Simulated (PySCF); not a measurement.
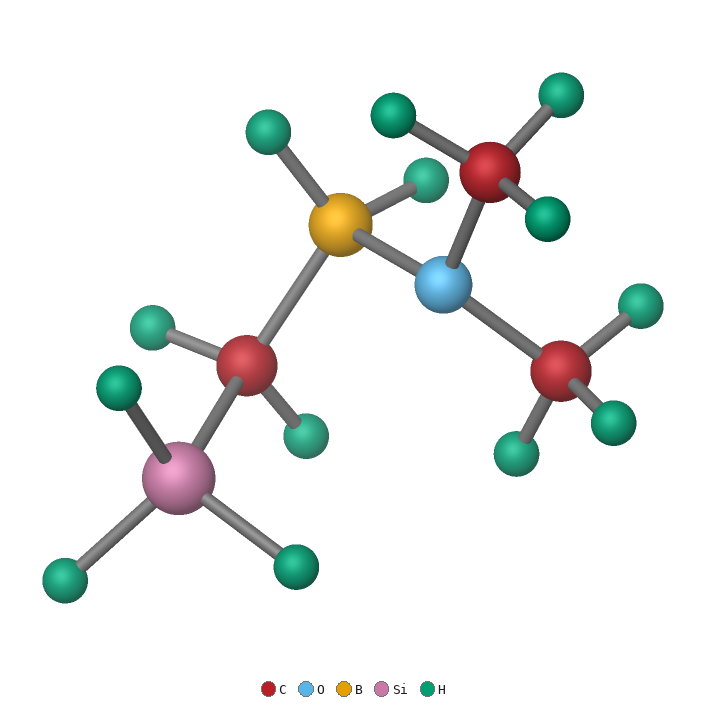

A ball-and-stick model of a molecule. Every bond is drawn as one stick, whatever its order.

The computed structure is the end point of a GFN2-xTB optimisation. No frequency run is at hand to confirm it as a minimum.

What does the picture show?

It has 19 atoms: 3 carbon, 13 hydrogen, 1 boron, 1 oxygen and 1 silicon (C₃H₁₃BOSi). SMILES: `C[O+](C)[BH2-]C[SiH3]`. It has no ring. Among its groups: Si–H bond, B–H bond. This geometry has C1 symmetry. Coordination: 3 C tetrahedral; 1 O trigonal pyramidal; 1 B tetrahedral; 1 Si tetrahedral.

The TDDFT PBE0/def2-SVPD run behind this (19 atoms in its input) took 53 s of wall time on one thread (processor not recorded).
